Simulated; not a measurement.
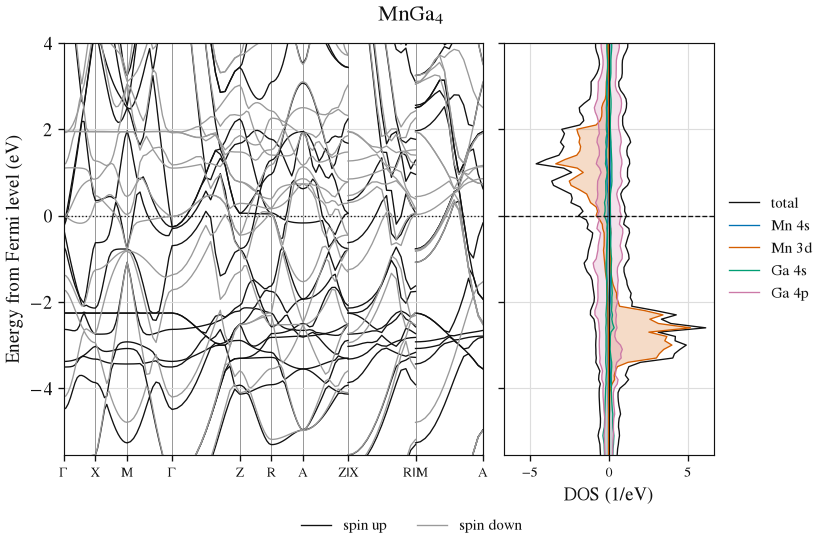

Band structure and density of states. Energies are counted from the Fermi level. The partial curves are projected on Löwdin-orthogonalised atomic shells. Spin-down states are drawn negative.

What lattice type does the k path imply?

A primitive tetragonal lattice: the path Γ–X–M–Γ–Z–R–A–Z|X–R|M–A runs through the special points of its Brillouin zone.

Input of the run:

```
crystal:
  lattice:
    - [6.0339988514, 0.0, 0.0]
    - [0.0, 6.0339988514, 0.0]
    - [0.0, 0.0, 2.8387788609]
  atoms:
    - { symbol: Mn, position: [0.0, 0.0, 0.0], spin: 4.58 }
    - { symbol: Ga, position: [0.7980247236, 0.5, 0.0] }
    - { symbol: Ga, position: [0.2019752764, 0.5, 0.0] }
    - { symbol: Ga, position: [0.5, 0.7980247236, 0.0] }
    - { symbol: Ga, position: [0.5, 0.2019752764, 0.0] }
basis:
  ecutwfc: 420
kpoints:
  mp_grid: { grid: [6, 6, 12] }
  band_path:
    path:
      - [[0.0, 0.0, 0.0], [0.0, 0.5, 0.0], [0.5, 0.5, 0.0], [0.0, 0.0, 0.0], [0.0, 0.0, 0.5], [0.0, 0.5, 0.5], [0.5, 0.5, 0.5], [0.0, 0.0, 0.5]]
      - [[0.0, 0.5, 0.0], [0.0, 0.5, 0.5]]
      - [[0.5, 0.5, 0.0], [0.5, 0.5, 0.5]]
    npoints: 14
hamiltonian:
  xc: pbe
scf:
  occupations: { method: gaussian, width: 0.1 }
  n_extra_bands: 12
output:
  forces: true
  stress: true
  eigenvalues: true
  populations: true
  dos: { projected: true, de: 0.02, nscf_kmesh: { grid: [8, 8, 15] } }
  bader: true
  write_density: true
  write_potential: true
  elf: true
  volumetric_format: npy
magnetization:
  spin_polarized: true
checkpoint:
  read: start.run
  write: ck
  compress: false
  write_wavefunctions: false
  write_every: 100000
```

Run as:
```bash
dft run input.yaml --threads 1 --pin off --max-ram 2560MiB --backend cpu --events-out ev --progress --plain --runs-dir out
```

Metal, semiconductor or insulator?

A metal: 5 spin-up and 5 spin-down bands cross the Fermi level along this path.

What is the density of states at the Fermi level?

The density of states at the Fermi level is about 2.6 per eV and cell (mean within 0.25 eV), or 0.53 per atom.

How spin-polarised are the states at the Fermi level?

At the Fermi level spin up gives about 1 and spin down about 1.6 states per eV, a polarisation (up − down)/(up + down) of about −0.2.

The structure is an invented one, so it need not be a known or stable phase.

Run time: the calculation behind this (5 atoms in its input, 2 SCF iterations) took 42 s of wall time on one thread of AMD EPYC 9R45 (Zen 5), with a peak memory of 0.82 GiB. The host was shared with other jobs. The program was a development build.
